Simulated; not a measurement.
Run report: C6H12, single-point calculation

System: C6H12 (2-ethyl-1-butene).
Method: B3LYP/def2-SVP, RKS.

The geometry comes from this level: PBE0-D4/def2-TZVP.

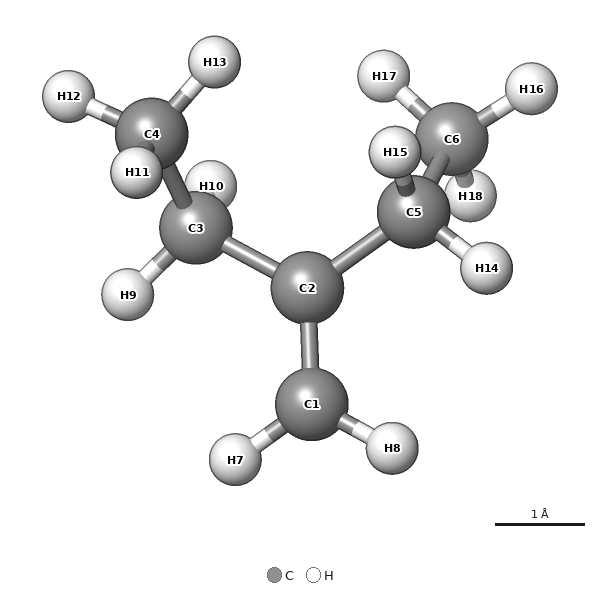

*The structure as given in the input (ball-and-stick view, seen at a tilt; atoms are numbered from 1 in the order of the input).*

Bond lengths as drawn: C–C 1.33 to 1.52 Å and C–H 1.08 to 1.10 Å.

The input
```yaml
crystal:
  periodic: [false, false, false]
  atoms:
    - {symbol: C, position_ang: [-0.985500, -1.617230, -0.997690]}
    - {symbol: C, position_ang: [-0.373120, -0.612640, -0.378080]}
    - {symbol: C, position_ang: [0.711470, -0.865590, 0.630670]}
    - {symbol: C, position_ang: [2.040270, -0.203560, 0.284060]}
    - {symbol: C, position_ang: [-0.740890, 0.816510, -0.661180]}
    - {symbol: C, position_ang: [-1.195750, 1.590000, 0.571250]}
    - {symbol: H, position_ang: [-0.720980, -2.650660, -0.799700]}
    - {symbol: H, position_ang: [-1.772370, -1.439930, -1.723330]}
    - {symbol: H, position_ang: [0.852970, -1.944820, 0.731190]}
    - {symbol: H, position_ang: [0.382070, -0.506690, 1.613140]}
    - {symbol: H, position_ang: [2.396350, -0.532200, -0.695420]}
    - {symbol: H, position_ang: [2.803140, -0.457610, 1.023180]}
    - {symbol: H, position_ang: [1.957070, 0.885500, 0.260160]}
    - {symbol: H, position_ang: [-1.529390, 0.832990, -1.418060]}
    - {symbol: H, position_ang: [0.120540, 1.330320, -1.104440]}
    - {symbol: H, position_ang: [-1.494170, 2.605530, 0.302040]}
    - {symbol: H, position_ang: [-0.401200, 1.668760, 1.316920]}
    - {symbol: H, position_ang: [-2.050510, 1.101310, 1.045300]}
basis:
  gaussian:
    orbitals: def2-SVP
    final_grid: {core_spheres: 8, valence_spheres: 7, degree: 29}
hamiltonian: {xc: {name: B3LYP}}
```

Run as:
```bash
dft run in.yaml --threads 1 --pin off --max-ram 3480MiB --events-out events.jsonl --progress --plain --runs-dir runs
```

The program's output
```
Functional definition: B3LYP
  name "B3LYP"
  parameter a0 = 0.2
  parameter ax = 0.72
  parameter ac = 0.81
  exchange = (1 - a0 - ax)*slater_x + ax*b88_x + a0*exact_x
  correlation = (1 - ac)*vwn_rpa_c + ac*lyp_c
1644 factors; their error is unknown
mean field evaluation 1: about -6400.8885 eV, gradient 6.8e1 eV
mean field evaluation 2: about -6396.0514 eV, gradient 8.0e1 eV
mean field evaluation 4: about -6413.1436 eV, gradient 5.7e0 eV
mean field evaluation 8: about -6413.2211 eV, gradient 4.3e-2 eV
mean field evaluation 16: about -6413.1771 eV, gradient 5.6e-5 eV
mean field -6413.17714625 eV, -235.6799131172 hartree, gradient 5.6e-5 eV, S^2 0.000000; 0 other end points of the search recorded, 0 dependent functions left out
reference -6413.17755462 eV, -235.6799281245 hartree; 24, 24 occupied and 120, 120 virtual orbitals, 1644 factors
Total energy: -6413.17755462 eV, -235.6799281245 hartree
```

Results in brief

| quantity | value |
| --- | --- |
| outcome | converged |
| total energy | −235.679928 hartree |
| basis functions | 144 |
| SCF solution under orbital rotations | stable |
| hardware | 1 thread of Arm Neoverse V2, 24 GiB of memory available, shared host |
| wall time | 4.5 s |
| peak memory | 0.27 GiB |
